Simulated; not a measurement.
**Screening in InSe (R3m)**

How strongly does InSe (R3m) screen? Routes: perturbation theory, a sum over states and the RPA step of G0W0.

Calculated with an electronic-structure code; linear response on r2SCAN, plane waves, PAW.

The database entry behind the starting cell differs from later determinations by our own check (c about 1.5 % long), so it need not match the best structure at ambient conditions.

**1. Starting point**

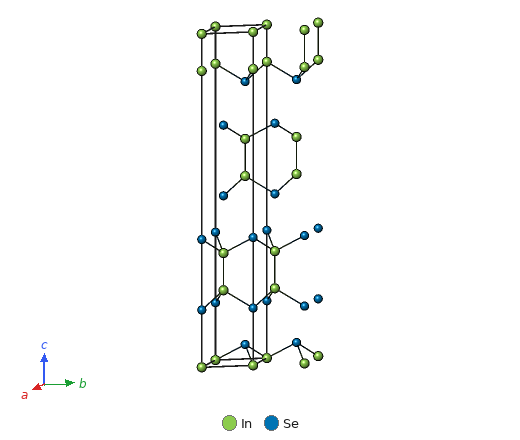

Start, viewed slightly off an axis; indium green, selenium blue. 1×2×1 cells are drawn. This picture shows the conventional cell, with its axes. Bonds to atoms that aren't drawn are left out. Some periodic images of atoms are drawn too.

Structure file:

```cif
data_structure
_symmetry_space_group_name_H-M 'P 1'
_symmetry_Int_Tables_number 1
_cell_length_a 8.7503
_cell_length_b 8.7503
_cell_length_c 8.7503
_cell_angle_alpha 26.425
_cell_angle_beta 26.425
_cell_angle_gamma 26.425
_cell_volume 116.95
loop_
_atom_site_label
_atom_site_type_symbol
_atom_site_fract_x
_atom_site_fract_y
_atom_site_fract_z
_atom_site_occupancy
In1 In 0.00000 0.00000 0.00000 1
In2 In 0.11140 0.11140 0.11140 1
Se3 Se 0.61650 0.61650 0.61650 1
Se4 Se 0.82810 0.82810 0.82810 1
```

The cell and positions come from the Crystallography Open Database and are kept as given unless a step says otherwise. The default PAW set here is soft_2. Its files were made with PBE.

**2. Response to a homogeneous field**

The response to a uniform field gives ε∞, a yardstick for the screening that GW builds on its mesh.

This step: dielectric response by perturbation theory, r2SCAN, plane waves, PAW.

Contents of input.yaml:

```yaml
crystal:
  lattice:
    - [2.0, 1.1547005384, 8.44]
    - [-2.0, 1.1547005384, 8.44]
    - [0.0, -2.3094010768, 8.44]
  atoms:
    - { symbol: In, position: [0.0, 0.0, 0.0] }
    - { symbol: In, position: [0.1114, 0.1114, 0.1114] }
    - { symbol: Se, position: [0.6165, 0.6165, 0.6165] }
    - { symbol: Se, position: [0.8281, 0.8281, 0.8281] }
kpoints:
  mp_grid: { grid: [6, 6, 6] }
hamiltonian:
  xc: r2scan
scf:
  occupations: { method: fixed }
dielectric: {}
```

The run is started by

```bash
dft run input.yaml --threads 3 --pin off --max-ram 92160MiB --backend cuda --events-out ev --progress --plain --runs-dir out --devices 1 --max-vram 13GiB  # rebuilt from the run's record
```

Numbers of over 12 decimals in the logs are rounded to 6 here.

What it wrote:

```text
GPUs: using 1 of 1 available (devices: 1).
Engine: dft, x86_64-unknown-linux-gnu
Pseudopotentials: kind: paw
Pseudopotential: In, paw, valence charge 13, recommended cutoff 500 eV (meta_gga), In.paw
Pseudopotential: Se, paw, valence charge 16, recommended cutoff 500 eV (meta_gga), Se.paw
Functional definition: r2SCAN
  parameter k0 = 0.174
  parameter k1 = 0.065
  parameter a1 = 4.9479
  exchange = r2scan_x(k0 = k0, k1 = k1, a1 = a1)
  correlation = r2scan_c
device memory: the entry about to start is reckoned to put 4.0 GiB on a device that reports 36.2 GiB free (of which the cap on the GPU budget leaves the run 13.0 GiB)
GPU FFT provider: cuFFT
GPU libraries: cuBLAS 13.8.2, cuFFT 12.4.0, cuSOLVER 12.3.4
Crystal: 4 atoms, lattice volume = 116.948 Å³
Basis set: ecut = 500 eV, 2965 PW (Γ), exchange–correlation on 256×256×256 points (64 copies of the dense FFT grid, shifted against one another)
Bands: 35, of which v1, the nominal top of the filled ones, is band 29 counted from 1 (28 counted from 0)
Symmetry: 6 space group operations
k-points: 68 of 216 (irreducible under 2 space group operations, time reversal used)
Non-local potential: In, projectors of the file, l = 0: 2, l = 1: 2, l = 2: 2, l = 3: 2
Non-local potential: Se, projectors of the file, l = 0: 2, l = 1: 2, l = 2: 3, l = 3: 1
PAW form: soft (Blöchl's): semilocal exchange-correlation on the pseudo side does not see the compensation charge
PAW frozen core: In, regenerated for the run's functional (the file was generated under x = pbe(κ = 0.804, μ = 0.219515), c = pbe(β = 0.066725))
PAW frozen core: Se, regenerated for the run's functional (the file was generated under x = pbe(κ = 0.804, μ = 0.219515), c = pbe(β = 0.066725))
PAW one-centre angular grid: In, 590 points (default); XC on 289 of its mesh's 2783 points in the sphere
PAW one-centre angular grid: Se, 590 points (default); XC on 160 Gauss nodes
Initial density: superposition of atomic densities (neutral atoms: chi_scale 0, normalization atom), corrected by the library's trained network
Initial wavefunctions: pseudopotential atomic-orbital guess
GPU buffer pool allocated for 262144 grid points (all kernels)
GPU transforms: local potential and band sums: pruned to the plane-wave sphere, on 64×64×64
Functional: x = r2scan, c = r2scan; τ floored in thin density (d = 2e-4 eV/Å³)
SCF iter   1: F=—  HF=-22182.574321 eV  |F-HF|=—  |Δ(HF+E_count)|=         —  Δρ=5.95e-3  dr2=3.11e-2  dr2_τ=1.58e-2  ethr=1.77e-3  ⟨swp⟩=5.0  Hψ=8582  notcnv=0  defer=272
preconditioner: auto → Resta (q_TF=auto, 2.427 Å⁻¹)  ε∞=3.1  [insulator: Δε(μ)=0.846 eV  Ē_g=14.780 eV  n_scr=30 (ndim 8)  ℏωp=21.2 eV  f_vac=0.087  ε∞_Penn≈3.1]
SCF iter   2: F=—  HF=-22182.587596 eV  |F-HF|=—  |Δ(HF+E_count)|=   1.33e-2  Δρ=2.48e-3  dr2=5.16e-3  dr2_τ=2.21e-4  ethr=5.35e-5  ⟨swp⟩=2.5  Hψ=4386  notcnv=0  defer=272
SCF iter   3: F=—  HF=-22182.587931 eV  |F-HF|=—  |Δ(HF+E_count)|=   3.35e-4  Δρ=6.81e-4  dr2=4.70e-4  dr2_τ=1.36e-5  ethr=8.90e-6  ⟨swp⟩=2.7  Hψ=3685  notcnv=0  defer=272
SCF iter   4: F=—  HF=-22182.588100 eV  |F-HF|=—  |Δ(HF+E_count)|=   1.69e-4  Δρ=1.68e-4  dr2=3.83e-5  dr2_τ=1.52e-6  ethr=8.11e-7  ⟨swp⟩=3.0  Hψ=4412  notcnv=0  defer=272
SCF iter   5: F=—  HF=-22182.587949 eV  |F-HF|=—  |Δ(HF+E_count)|=   1.51e-4  Δρ=5.34e-5  dr2=5.02e-6  dr2_τ=1.18e-7  ethr=6.60e-8  ⟨swp⟩=2.0  Hψ=4276  notcnv=0  defer=82
SCF iter   6: F=—  HF=-22182.588158 eV  |F-HF|=—  |Δ(HF+E_count)|=   2.09e-4  Δρ=1.64e-5  dr2=6.34e-7  dr2_τ=1.35e-8  ethr=8.66e-9  ⟨swp⟩=2.2  Hψ=3374  notcnv=0  defer=76
SCF iter   7: F=—  HF=-22182.588159 eV  |F-HF|=—  |Δ(HF+E_count)|=   2.62e-7  Δρ=4.80e-6  dr2=3.70e-8  dr2_τ=2.66e-9  ethr=1.09e-9  ⟨swp⟩=2.4  Hψ=3260  notcnv=0  defer=76
SCF iter   8: F=—  HF=-22182.588159 eV  |F-HF|=—  |Δ(HF+E_count)|=   2.48e-8  Δρ=1.69e-6  dr2=3.72e-9  dr2_τ=5.68e-10  ethr=6.38e-11  ⟨swp⟩=2.0  Hψ=3596  notcnv=0  defer=76
SCF iter   9: F=—  HF=-22182.588159 eV  |F-HF|=—  |Δ(HF+E_count)|=  8.99e-10  Δρ=3.27e-7  dr2=1.33e-10  dr2_τ=8.84e-12  ethr=6.41e-12  ⟨swp⟩=2.0  Hψ=3621  notcnv=0  defer=76
SCF iter  10: F=-22182.588159 eV  HF=-22182.588159 eV  |F-HF|=3.64e-12  |Δ(HF+E_count)|=  1.31e-10  Δρ=6.60e-8  dr2=6.16e-12  dr2_τ=1.66e-13  ethr=1.00e-12  ⟨swp⟩=8.7  Hψ=8106  notcnv=0
SCF 1 converged in 10 iterations: F = -22182.588159 eV  dr2 = 6.16e-12
  greatest PAW one-centre occupation: 1.000 electrons in one spin orbital (limit 2), on the Se atom at site 3 (counted from 0), in its partial waves of l = 2
the response reads at least the filled bands of the reference SCF and the lowest empty band at each k-point, and that SCF's band table does not vouch for those bands. The notice of the band table in this run's record says why
device memory: the entry about to start is reckoned to put 0.8 GiB on a device that reports 36.7 GiB free (of which the cap on the GPU budget leaves the run 12.9 GiB)
NSCF: frozen V_eff on 1 k-points
device memory: the entry about to start is reckoned to put 0.8 GiB on a device that reports 36.7 GiB free (of which the cap on the GPU budget leaves the run 12.9 GiB)
NSCF: frozen V_eff on 1 k-points
device memory: the entry about to start is reckoned to put 0.8 GiB on a device that reports 36.7 GiB free (of which the cap on the GPU budget leaves the run 12.9 GiB)
NSCF: frozen V_eff on 1 k-points
device memory: the entry about to start is reckoned to put 0.8 GiB on a device that reports 36.7 GiB free (of which the cap on the GPU budget leaves the run 12.9 GiB)
NSCF: frozen V_eff on 1 k-points
device memory: the entry about to start is reckoned to put 0.8 GiB on a device that reports 36.6 GiB free (of which the cap on the GPU budget leaves the run 12.9 GiB)
NSCF: frozen V_eff on 1 k-points
device memory: the entry about to start is reckoned to put 0.1 GiB (of the 0.2 GiB reckoned in all, the device holds 0.1 GiB already) on a device that reports 36.6 GiB free (of which the cap on the GPU budget leaves the run 12.9 GiB)
device memory: the entry about to start is reckoned to put 5.3 GiB (of the 5.4 GiB reckoned in all, the device holds 0.1 GiB already) on a device that reports 36.5 GiB free (of which the cap on the GPU budget leaves the run 12.9 GiB)
DFPT response loops at Γ: preconditioner auto → Resta (q_TF=auto, 2.427 Å⁻¹)  ε∞=8.3 (no band partly filled); β = 1.00, the filter's whole step (`scf.mixing.beta` (0.50) is not read by the response loops at its default; to damp them type it under 1.00, their step now; it binds the ground state too); Broyden in place of MSR1
── the response to a field inside a basis, on 10×10×10 k-points: an SCF that follows is theirs, and a resumed run solves both again ──
device memory: the entry about to start is reckoned to put 1.8 GiB on a device that reports 35.6 GiB free (of which the cap on the GPU budget leaves the run 12.9 GiB)
GPU FFT provider: cuFFT
GPU libraries: cuBLAS 13.8.2, cuFFT 12.4.0, cuSOLVER 12.3.4
Bands: 30, of which v1, the nominal top of the filled ones, is band 29 counted from 1 (28 counted from 0)
k-points: 110
Initial density: handed on by an earlier stage of this run
Initial wavefunctions: pseudopotential atomic-orbital guess (no wavefunctions were taken with the density)
GPU buffer pool allocated for 262144 grid points (all kernels)
GPU transforms: band sums: pruned to the plane-wave sphere, on 64×64×64
Eigensolver: Dense (110 Hₖ)
SCF iter   1: F=—  HF=-22182.533211 eV  |F-HF|=—  |Δ(HF+E_count)|=         —  Δρ=2.30e-4  dr2=3.67e-5  dr2_τ=1.08e-5  ethr=1.00e-1
preconditioner: auto → Resta (q_TF=auto, 2.427 Å⁻¹)  ε∞=3.8  [insulator: Δε(μ)=0.887 eV  Ē_g=12.690 eV  n_scr=30 (ndim 8)  ℏωp=21.2 eV  f_vac=0.086  ε∞_Penn≈3.8]
SCF iter   2: F=—  HF=-22182.533242 eV  |F-HF|=—  |Δ(HF+E_count)|=   3.02e-5  Δρ=1.15e-4  dr2=7.88e-6  dr2_τ=7.99e-7  ethr=6.32e-8
SCF iter   3: F=—  HF=-22182.533251 eV  |F-HF|=—  |Δ(HF+E_count)|=   9.78e-6  Δρ=3.53e-5  dr2=1.39e-6  dr2_τ=7.56e-8  ethr=1.36e-8
SCF iter   4: F=-22182.533252 eV  HF=-22182.533252 eV  |F-HF|=2.12e-8  |Δ(HF+E_count)|=   7.62e-7  Δρ=7.41e-6  dr2=7.84e-8  dr2_τ=3.76e-9  ethr=2.40e-9
SCF 1 converged in 4 iterations: F = -22182.533252 eV  dr2 = 7.84e-8
device memory: the entry about to start is reckoned to put 0.1 GiB (of the 0.3 GiB reckoned in all, the device holds 0.2 GiB already) on a device that reports 35.2 GiB free (of which the cap on the GPU budget leaves the run 12.7 GiB)
device memory: the entry about to start is reckoned to put 3.6 GiB on a device that reports 35.4 GiB free (of which the cap on the GPU budget leaves the run 12.8 GiB)
DFPT response loops at Γ: preconditioner auto → Resta (q_TF=auto, 2.427 Å⁻¹)  ε∞=8.2 (no band partly filled); β = 1.00, the filter's whole step (`scf.mixing.beta` (0.50) is not read by the response loops at its default; to damp them type it under 1.00, their step now; it binds the ground state too); Broyden in place of MSR1
SCF converged after 10 iterations
Free energy (F): -22182.588159 eV
Harris-Foulkes:  -22182.588159 eV  (|F-HF|=3.64e-12)
Internal energy: -22182.588159 eV  (E = F + TS)
E sigma→0 (E₀):  -22182.588159 eV
Fermi energy:    7.050251 eV
--- Per-component energies (eV) ---
  E_band       = -954.988046
  E_kinetic    = 723.359386
  E_local      = -7923.648204  (includes V_loc(G=0)·N_el)
  E_nonlocal   = -454.861226
  E_hartree    = 3656.145441
  E_xc         = -598.072623
  E_vxc        = -424.260922  (∫ρ·V_xc dr)
  E_paw        = -12219.708264  (= ΣΔE_a)
  E_vpaw       = -213.019897  (= ΣTr[D̂ρ^β])
  E_aug_tail   = -0.000403  (compensation charges beyond the density's cutoff)
  E_vtau       = 25.152291  (kinetic-family band-sum trace: ∫τ·v_τ [+ j·A + Jᵃ·Aᵃ] dr)
  E_ewald      = -5364.203816
  E_core_change = -1.598449  (= ΣΔE_core)
  E_smearing   = -0.000000  (= −TS)
  E_closure    = 0.000000  (closes the sum)
  Σ components = -22182.588159   (vs F -22182.588159, Δ=0.00e0)
--- Band table (eV; the first three rows and the last of 68) ---
  k-point 0: bands = [... 25 lower, 5.6815, 5.6815, 5.7745, 5.7745, 9.1061, 9.6370, 11.7993, 11.7993, ... 2 higher]
  k-point 1: bands = [... 25 lower, 5.1352, 5.3546, 5.4886, 5.9777, 9.5446, 10.1889, 11.2051, 12.0308, ... 2 higher]
  k-point 2: bands = [... 25 lower, 4.8392, 4.8743, 4.9640, 5.8225, 8.8927, 9.4367, 11.2040, 11.6919, ... 2 higher]
  k-point 67: bands = [... 25 lower, 5.6113, 5.8510, 5.8510, 7.0503, 7.9171, 9.6821, 11.7170, 11.7170, ... 2 higher]
--- Dielectric response (ions clamped): 3 representative field directions + reference, inside a basis on a mesh of 1000 k-points (Σ response iterations 21) ---
  ε∞ (high-frequency dielectric tensor):
        7.344230     0.000000    -0.000000
        0.000000     7.344230    -0.000000
        0.000000    -0.000000     7.098955
  Born effective charges Z* (e; rows j = field, columns β = displacement):
    site 0:
         2.38107    0.00000   -0.00000
         0.00000    2.38107   -0.00000
        -0.00000   -0.00000    1.20424
    site 1:
         2.41795    0.00000    0.00000
         0.00000    2.41795   -0.00000
        -0.00000   -0.00000    1.17160
    site 2:
        -2.41213    0.00000   -0.00000
         0.00000   -2.41213    0.00000
         0.00000    0.00000   -1.21641
    site 3:
        -2.38689    0.00000    0.00000
         0.00000   -2.38689    0.00000
         0.00000    0.00000   -1.15943
  Z* charge neutrality: 1.485e-2 e pre-enforcement
  solved inside a basis spanned on kpoints, on 10×10×10 k-points transformed towards the longest dipole: ε∞ is read to err by 4.3e-2, Z* by 2.4e-2 e (field_mesh: kpoints solves on kpoints); Z* is corrected for what the basis lacks
```

It took 2.9 min on 1 × NVIDIA H100 80GB HBM3 (shared by 6 runs) with 3 threads of AMD EPYC 7R13 (Zen 3), shared host; peak memory 5.8 GiB; 6.7 min of CPU time.

The column dr2 measures how far the density is from self-consistency, as an energy; F and HF (Harris–Foulkes) agree once it is small.

This step gave:

```yaml
stated_error_of_eps_infinity: 0.043
```

One over ε∞ averages 0.14, under the quarter of exact exchange in PBE0, which by this rule of thumb may open the gap too far.

High-frequency dielectric tensor:

```
7.34 0.00 0.00
0.00 7.34 0.00
0.00 0.00 7.10
```

Born effective charge (e), principal values of the symmetric part by kind of site:

| atom | atoms with these values | low | middle | high | mean |
| --- | --- | --- | --- | --- | --- |
| In1 | 1 | 1.20 | 2.38 | 2.38 | 1.99 |
| In2 | 1 | 1.17 | 2.42 | 2.42 | 2.00 |
| Se3 | 1 | -2.41 | -2.41 | -1.22 | -2.01 |
| Se4 | 1 | -2.39 | -2.39 | -1.16 | -1.98 |

In full for Se4:

```
-2.39  0.00  0.00
 0.00 -2.39  0.00
 0.00  0.00 -1.16
```

**3. Independent-particle spectrum**

The independent-particle spectrum shows where the oscillator strength lies, before excitons and local fields.

This step: independent-particle optics on r2SCAN, plane waves, PAW.

input.yaml, as its differences from that of step 2:

```diff
@@ -16,2 +16,4 @@
   occupations: { method: fixed }
-dielectric: {}
+  n_extra_bands: 80
+output:
+  optics: { e_range: [0, 25], de: 0.1, sigma: 0.2 }
```

What it wrote:

```text
basis.fft_grid_basis auto: the FFT boxes are laid along the combinations [[1, 0, -1], [0, 1, -1], [0, 0, 1]] of the cell's own vectors, 4.000, 4.000 and 8.750 Å long. The dense box has 30×30×64 points. Along the cell's own vectors, as sized, it would have 64×64×64, 4.55 times as many. Of the 6 symmetry operations that the crystal satisfies within crystal.symmetry.tolerance (time reversal apart; of a slab, those that  [...]
[...]
GPUs: using 1 of 1 available (devices: 1).
[...]
GPU FFT provider: cuFFT
GPU libraries: cuBLAS 13.8.2, cuFFT 12.4.0, cuSOLVER 12.3.4
Crystal: 4 atoms, lattice volume = 116.948 Å³
Basis set: ecut = 500 eV, 2965 PW (Γ), FFT grids on a1−a3, a2−a3, a3, exchange–correlation on 120×120×256 points (64 copies of the dense FFT grid, shifted against one another)
Bands: 109, of which v1, the nominal top of the filled ones, is band 29 counted from 1 (28 counted from 0)
Symmetry: 6 space group operations
[...]
k-points: 32 of 216 (time reversal used)
[...]
GPU buffer pool allocated for 57600 grid points (all kernels)
[...]
SCF iter   1: F=—  HF=-22182.574280 eV  |F-HF|=—  |Δ(HF+E_count)|=         —  Δρ=6.10e-3  dr2=3.23e-2  dr2_τ=1.56e-2  ethr=1.77e-3  ⟨swp⟩=4.0  Hψ=11772  notcnv=0  defer=2437
[...]
SCF iter  11: F=-22182.588159 eV  HF=-22182.588159 eV  |F-HF|=0.00e0  |Δ(HF+E_count)|=  1.46e-11  Δρ=3.39e-8  dr2=1.19e-12  dr2_τ=1.64e-13  ethr=1.00e-12  ⟨swp⟩=11.8  Hψ=27050  notcnv=0
SCF 1 converged in 11 iterations: F = -22182.588159 eV  dr2 = 1.19e-12
[...]
Optics k sum: 0 of 32 k-points
Optics k sum: 2 of 32 k-points
[...]
Optics k sum: 32 of 32 k-points
[...]
SCF converged after 11 iterations
Free energy (F): -22182.588159 eV
[...]
Internal energy: -22182.588159 eV  (E = F + TS)
E sigma→0 (E₀):  -22182.588159 eV
Fermi energy:    7.050252 eV
[...]
--- Band table (eV; the first three rows and the last of 32) ---
  k-point 0: bands = [... 25 lower, 5.6815, 5.6815, 5.7745, 5.7745, 9.1061, 9.6370, 11.7993, 11.7993, ... 76 higher]
  k-point 1: bands = [... 25 lower, 5.1352, 5.3546, 5.4886, 5.9777, 9.5446, 10.1889, 11.2051, 12.0308, ... 76 higher]
  k-point 2: bands = [... 25 lower, 4.8392, 4.8743, 4.9640, 5.8225, 8.8927, 9.4367, 11.2040, 11.6919, ... 76 higher]
  k-point 31: bands = [... 25 lower, 5.6113, 5.8510, 5.8510, 7.0503, 7.9171, 9.6821, 11.7170, 11.7170, ... 76 higher]
```

The job ended after 2.4 min (1 × NVIDIA H100 80GB HBM3 (shared by 6 runs) with 3 threads; peak memory 2.1 GiB).

This step gave:

| Quantity | Value |
| --- | --- |
| ε∞ without local fields (xx, yy, zz) | 7.594, 7.594, 8.997 |
| electrons in the f-sum (xx, yy, zz) | 38.15, 38.15, 38.01 |
| bands in the explicit sum (the static value is completed to all bands) | 109 |

The sum gives ε∞ = 7.59 and 9.00 without local fields.

The ε₂ has structure finer than the step of the table below, so its rows give means over 2 eV, whole bins alone (the curve runs from 0 to 25 eV). Peaks (eV: height): xx=yy 4.8: 15.1, 6.7: 9.27; zz 3.5: 16.7, 5.6: 7.71, 6.9: 6.99.

Independent particles, no local fields, Gaussian width 0.2 eV. ε₂ against photon energy; means over each step:

| photon energy (eV) | xx=yy | zz |
| --- | --- | --- |
| 2 | 0.654 | 2.73 |
| 4 | 10.6 | 10.5 |
| 6 | 8.20 | 6.25 |
| 8 | 3.59 | 3.10 |
| 10 | 1.80 | 2.21 |
| 12 | 0.845 | 1.16 |
| 14 | 0.505 | 0.707 |
| 16 | 0.397 | 0.488 |
| 18 | 0.335 | 0.463 |
| 20 | 0.379 | 0.400 |
| 22 | 0.282 | 0.258 |
| 24 | 0.202 | 0.208 |

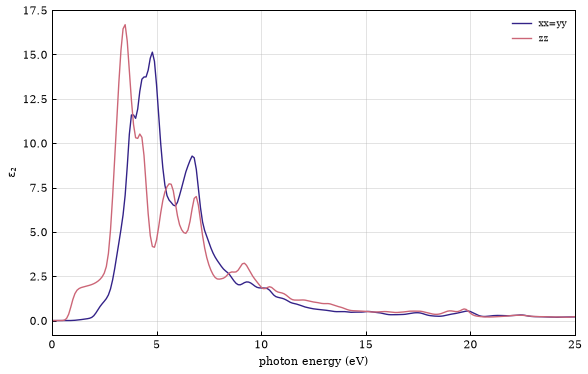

ε₂ against photon energy.

[end of part 1 of 2]

[Paths, hosts, dates, memory and timing lines, banners, echoed tables and standing remarks are left out of the program output.]

[Logs are printed without paths, hosts, clocks, repeated set-up lines and the standing remarks that a program may print on its own settings, such as how far it seeks lower states.]

[Runs of the session that timed out or met a known fault of the program may be left out.]

[Cells called generated may have been cut or substituted from an entry of the Crystallography Open Database or the Materials Project.]

[Hosts, paths, dates, database ids (printed as entryN), source tags and the programs' standing remarks are cut or masked in the printed files.]
